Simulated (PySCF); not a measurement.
# Run report: C5H7F, geometry relaxation

C5H7F, computed with PBE0-D3(BJ)/def2-SVP geometry optimisation, gas phase (PySCF 2.14.0).

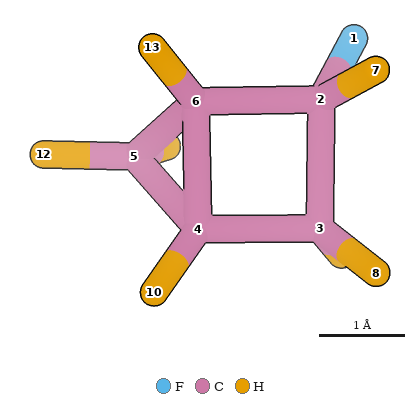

The structure as given in the input (stick view, seen on its broad side; atoms are numbered from 1 in the order of the input).

### The input
```
{"job": {"xc": "PBE0", "basis": "def2-SVP", "d3": "d3bj", "grid": 1, "shake": 0.01, "kind": "geom"}, "charge": 0, "multiplicity": 1}
F      0.987890     1.764680    -0.764790
C      0.886490     0.799050     0.186870
C      0.987280    -0.641530    -0.346530
C     -0.349260    -0.918580     0.221070
C     -1.358930     0.001800    -0.432490
C     -0.507730     0.511460     0.704120
H      1.630960     1.066400     0.958960
H      1.824970    -1.196330     0.127920
H      1.090710    -0.712690    -1.401190
H     -0.670990    -1.835660     0.728450
H     -1.177920     0.363650    -1.414450
H     -2.394320    -0.139610    -0.184740
H     -0.943340     0.920480     1.606490
```

The first line tells a small driver script what to run in PySCF; the rest is the geometry in Å.

Hardware: 1 CPU thread, shared host.

Launched with:
```bash
OMP_NUM_THREADS=1 python <driver script> task.json out
```

### Log
```
step   0  E = -293.98720450  max force = 0.037355
step   1  E = -293.99174818  max force = 0.006247
step   2  E = -293.99186969  max force = 0.000981
step   3  E = -293.99188014  max force = 0.000599
step   4  E = -293.99188561  max force = 0.000506
step   5  E = -293.99188956  max force = 0.000480
step   6  E = -293.99189402  max force = 0.000614
step   7  E = -293.99189956  max force = 0.000586
step   8  E = -293.99190836  max force = 0.000520
step   9  E = -293.99191627  max force = 0.000355
optimisation converged
```

### Trajectory as extended XYZ (Å, eV, eV/Å), 10 frames, from step=0 to step=9
```
13
Properties=species:S:1:pos:R:3:forces:R:3 step=0 energy=-7999.79931
F     0.9879    1.7647   -0.7648   -0.0862   0.5057  -0.4742
C     0.8865    0.7991    0.1869    0.1399   0.0919   0.1248
C     0.9873   -0.6415   -0.3465    1.6204   0.0011   1.3042
C    -0.3493   -0.9186    0.2211   -1.9208  -0.2962   0.2405
C    -1.3589    0.0018   -0.4325    0.9762  -0.4099   1.4403
C    -0.5077    0.5115    0.7041    0.1027   0.0630  -0.4850
H     1.6310    1.0664    0.9590   -0.1789  -0.3125   0.1262
H     1.8250   -1.1963    0.1279   -0.3023   0.1277  -0.1504
H     1.0907   -0.7127   -1.4012    0.0991  -0.1230  -1.4661
H    -0.6710   -1.8357    0.7285    0.0989   0.0997  -0.0502
H    -1.1779    0.3636   -1.4144    0.2187   0.4094  -1.1713
H    -2.3943   -0.1396   -0.1847   -0.6297  -0.2061   0.2015
H    -0.9433    0.9205    1.6065   -0.1380   0.0491   0.3597
13
Properties=species:S:1:pos:R:3:forces:R:3 step=1 energy=-7999.92295
F     0.8047    1.7614   -0.9039    0.0093  -0.0996   0.1081
C     0.6760    0.7523    0.0213   -0.0296   0.0409   0.0103
C     0.7586   -0.6848   -0.5335   -0.2181  -0.0142  -0.3212
C    -0.6416   -0.9420    0.0260    0.2240   0.0653  -0.0841
C    -1.6002    0.0233   -0.5814   -0.0619   0.0132  -0.2082
C    -0.7239    0.4950    0.5337   -0.0249   0.0718   0.0615
H     1.3987    0.9339    0.8330    0.0078   0.0479  -0.0248
H     1.5496   -1.2807   -0.0675    0.1147  -0.0535   0.0716
H     0.8580   -0.7518   -1.6354   -0.0297   0.0093   0.2141
H    -0.9540   -1.8536    0.5363   -0.0563  -0.0282   0.0338
H    -1.4304    0.4004   -1.6016   -0.0493  -0.0702   0.1545
H    -2.6541   -0.1120   -0.3158    0.0869   0.0155  -0.0070
H    -1.1384    0.8765    1.4705    0.0271   0.0019  -0.0083
13
Properties=species:S:1:pos:R:3:forces:R:3 step=2 energy=-7999.92625
F     0.8092    1.7591   -0.8989    0.0111   0.0041   0.0051
C     0.6763    0.7508    0.0224   -0.0071   0.0307  -0.0210
C     0.7561   -0.6859   -0.5382   -0.0275  -0.0217  -0.0170
C    -0.6385   -0.9392    0.0259    0.0505  -0.0259   0.0010
C    -1.6009    0.0220   -0.5826    0.0130  -0.0062  -0.0405
C    -0.7245    0.4988    0.5325   -0.0052   0.0046   0.0071
H     1.4002    0.9353    0.8322    0.0000  -0.0074   0.0049
H     1.5529   -1.2818   -0.0715   -0.0033   0.0118  -0.0028
H     0.8510   -0.7526   -1.6346   -0.0084   0.0082   0.0328
H    -0.9533   -1.8499    0.5397   -0.0295   0.0102   0.0025
H    -1.4369    0.3933   -1.6008   -0.0100  -0.0041   0.0137
H    -2.6513   -0.1136   -0.3134    0.0037  -0.0040   0.0122
H    -1.1374    0.8815    1.4690    0.0127  -0.0002   0.0019
13
Properties=species:S:1:pos:R:3:forces:R:3 step=3 energy=-7999.92654
F     0.8117    1.7599   -0.9006    0.0022   0.0021   0.0005
C     0.6770    0.7518    0.0202   -0.0050   0.0013  -0.0171
C     0.7542   -0.6862   -0.5391    0.0190  -0.0181   0.0251
C    -0.6381   -0.9396    0.0279    0.0308   0.0031  -0.0039
C    -1.6005    0.0202   -0.5823   -0.0042  -0.0001   0.0132
C    -0.7229    0.4998    0.5314   -0.0235   0.0040   0.0024
H     1.4016    0.9352    0.8298   -0.0023  -0.0100   0.0027
H     1.5527   -1.2803   -0.0731   -0.0019   0.0063  -0.0082
H     0.8467   -0.7532   -1.6342   -0.0028  -0.0002  -0.0141
H    -0.9556   -1.8483    0.5440   -0.0109   0.0103  -0.0019
H    -1.4404    0.3905   -1.6006    0.0039  -0.0015  -0.0109
H    -2.6498   -0.1155   -0.3096   -0.0068  -0.0010   0.0095
H    -1.1337    0.8836    1.4682    0.0014   0.0039   0.0027
13
Properties=species:S:1:pos:R:3:forces:R:3 step=4 energy=-7999.92669
F     0.8142    1.7596   -0.9038    0.0001  -0.0005  -0.0013
C     0.6778    0.7518    0.0171   -0.0032  -0.0004  -0.0117
C     0.7540   -0.6872   -0.5403    0.0136   0.0095   0.0260
C    -0.6369   -0.9384    0.0295   -0.0044  -0.0093   0.0135
C    -1.6021    0.0191   -0.5801    0.0062   0.0056   0.0160
C    -0.7221    0.5021    0.5303   -0.0078   0.0006  -0.0080
H     1.4027    0.9338    0.8267   -0.0034  -0.0057   0.0026
H     1.5538   -1.2798   -0.0750    0.0001  -0.0016  -0.0052
H     0.8442   -0.7553   -1.6353   -0.0025  -0.0035  -0.0248
H    -0.9560   -1.8449    0.5481    0.0000   0.0012   0.0021
H    -1.4457    0.3861   -1.6001    0.0025   0.0048  -0.0124
H    -2.6503   -0.1168   -0.3027   -0.0022  -0.0030   0.0019
H    -1.1306    0.8877    1.4674    0.0010   0.0024   0.0012
13
Properties=species:S:1:pos:R:3:forces:R:3 step=5 energy=-7999.92679
F     0.8148    1.7582   -0.9100   -0.0005  -0.0018  -0.0010
C     0.6783    0.7519    0.0123    0.0030  -0.0006   0.0017
C     0.7527   -0.6885   -0.5421    0.0102   0.0150   0.0142
C    -0.6357   -0.9374    0.0341   -0.0247  -0.0026   0.0077
C    -1.6027    0.0180   -0.5765   -0.0084   0.0033   0.0163
C    -0.7206    0.5051    0.5299    0.0106  -0.0041  -0.0179
H     1.4046    0.9329    0.8208   -0.0002   0.0008  -0.0003
H     1.5548   -1.2795   -0.0793    0.0037  -0.0051  -0.0034
H     0.8376   -0.7591   -1.6378   -0.0043  -0.0038  -0.0091
H    -0.9558   -1.8412    0.5568    0.0093  -0.0038   0.0016
H    -1.4494    0.3813   -1.5987    0.0006   0.0019  -0.0012
H    -2.6499   -0.1177   -0.2948    0.0001  -0.0015  -0.0060
H    -1.1259    0.8938    1.4671    0.0006   0.0024  -0.0025
13
Properties=species:S:1:pos:R:3:forces:R:3 step=6 energy=-7999.92692
F     0.8170    1.7556   -0.9204    0.0005  -0.0021  -0.0018
C     0.6802    0.7521    0.0046   -0.0021  -0.0071   0.0014
C     0.7508   -0.6904   -0.5444    0.0008   0.0087  -0.0133
C    -0.6348   -0.9358    0.0409   -0.0316   0.0077   0.0017
C    -1.6054    0.0163   -0.5700    0.0037   0.0016  -0.0025
C    -0.7172    0.5098    0.5280    0.0133  -0.0016   0.0015
H     1.4086    0.9327    0.8115    0.0005   0.0066  -0.0031
H     1.5560   -1.2799   -0.0854    0.0019  -0.0070  -0.0015
H     0.8275   -0.7655   -1.6410   -0.0027  -0.0003   0.0130
H    -0.9542   -1.8360    0.5700    0.0175  -0.0069   0.0045
H    -1.4578    0.3737   -1.5956   -0.0028  -0.0035   0.0093
H    -2.6509   -0.1189   -0.2815    0.0033   0.0026  -0.0078
H    -1.1170    0.9041    1.4653   -0.0024   0.0014  -0.0014
13
Properties=species:S:1:pos:R:3:forces:R:3 step=7 energy=-7999.92707
F     0.8174    1.7505   -0.9371   -0.0004  -0.0004  -0.0039
C     0.6824    0.7520   -0.0068    0.0024  -0.0070   0.0113
C     0.7470   -0.6935   -0.5479   -0.0088  -0.0023  -0.0241
C    -0.6338   -0.9335    0.0516   -0.0302   0.0174  -0.0090
C    -1.6079    0.0148   -0.5604    0.0006  -0.0092  -0.0106
C    -0.7121    0.5163    0.5270    0.0216  -0.0016   0.0087
H     1.4150    0.9340    0.7960    0.0035   0.0093  -0.0058
H     1.5566   -1.2820   -0.0951    0.0004  -0.0038   0.0021
H     0.8112   -0.7751   -1.6451    0.0000   0.0030   0.0229
H    -0.9501   -1.8293    0.5900    0.0178  -0.0067   0.0051
H    -1.4668    0.3630   -1.5901   -0.0049  -0.0046   0.0129
H    -2.6516   -0.1181   -0.2643    0.0018   0.0058  -0.0062
H    -1.1044    0.9188    1.4641   -0.0039   0.0001  -0.0034
13
Properties=species:S:1:pos:R:3:forces:R:3 step=8 energy=-7999.92731
F     0.8176    1.7404   -0.9670   -0.0022   0.0026  -0.0066
C     0.6868    0.7512   -0.0265    0.0046  -0.0060   0.0173
C     0.7398   -0.6995   -0.5536   -0.0180  -0.0142  -0.0267
C    -0.6328   -0.9294    0.0692   -0.0160   0.0189  -0.0179
C    -1.6129    0.0127   -0.5434    0.0023  -0.0183  -0.0170
C    -0.7024    0.5270    0.5253    0.0220   0.0021   0.0201
H     1.4277    0.9370    0.7678    0.0052   0.0082  -0.0081
H     1.5557   -1.2870   -0.1107   -0.0033   0.0014   0.0070
H     0.7838   -0.7916   -1.6509    0.0052   0.0051   0.0198
H    -0.9417   -1.8179    0.6237    0.0105  -0.0019   0.0047
H    -1.4834    0.3458   -1.5796   -0.0042  -0.0039   0.0089
H    -2.6533   -0.1142   -0.2341   -0.0002   0.0080   0.0017
H    -1.0820    0.9434    1.4616   -0.0060  -0.0020  -0.0033
13
Properties=species:S:1:pos:R:3:forces:R:3 step=9 energy=-7999.92752
F     0.8164    1.7308   -0.9927   -0.0040   0.0028  -0.0060
C     0.6906    0.7499   -0.0430    0.0053  -0.0028   0.0151
C     0.7333   -0.7052   -0.5583   -0.0170  -0.0138  -0.0173
C    -0.6327   -0.9258    0.0829    0.0006   0.0092  -0.0170
C    -1.6168    0.0118   -0.5292    0.0001  -0.0152  -0.0135
C    -0.6936    0.5353    0.5245    0.0143   0.0045   0.0183
H     1.4397    0.9399    0.7426    0.0057   0.0044  -0.0070
H     1.5531   -1.2923   -0.1220   -0.0049   0.0044   0.0090
H     0.7623   -0.8056   -1.6550    0.0074   0.0026   0.0070
H    -0.9345   -1.8085    0.6506    0.0000   0.0019   0.0030
H    -1.4973    0.3329   -1.5701   -0.0017  -0.0014   0.0025
H    -2.6546   -0.1080   -0.2084   -0.0004   0.0060   0.0075
H    -1.0630    0.9626    1.4599   -0.0055  -0.0027  -0.0016
```

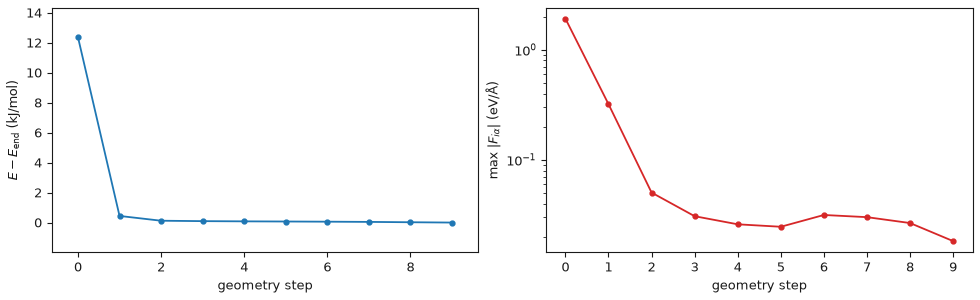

Progress of the relaxation, step by step (steps are counted from 0).

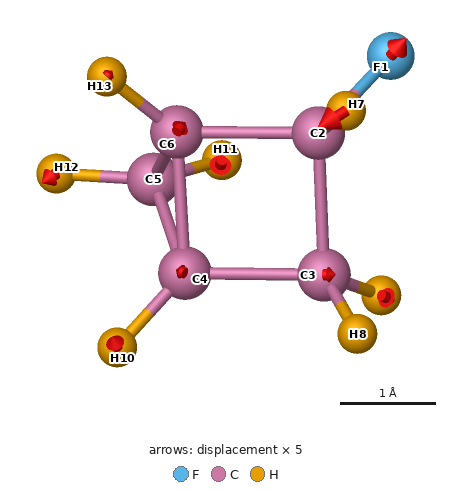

The starting structure with the displacements as red arrows, magnified 5 times (ball-and-stick view, seen at a tilt). The two geometries are laid on each other by the best rigid fit. The largest move after the best rigid fit is that of H7, 0.077 Å. Largest moves by element: H 0.077 Å, F 0.061 Å, C 0.035 Å. Distances before and after: C3–C4 1.478 → 1.525 Å, C3–H9 1.062 → 1.102 Å, C4–C5 1.514 → 1.491 Å, C5–H12 1.074 → 1.093 Å. Among the angles that change: C3–C2–H7 115.1° → 112.4°, F1–C2–H7 105.5° → 107.9°, C4–C6–H13 131.6° → 129.4°. After 9 geometry steps the energy has fallen by 12.4 kJ/mol. The largest force component goes from 1.9 to 0.018 eV/Å. (Atoms are counted from 1 in the order of the input.)

### Key numbers

```csv
quantity,value
outcome,converged
total energy,−293.991916 hartree
dipole moment,1.89 D
point group,C1
wall time,47 s
peak memory,0.51 GiB
```

Hardware used: one thread of Arm Neoverse V2. The machine was shared with other jobs.
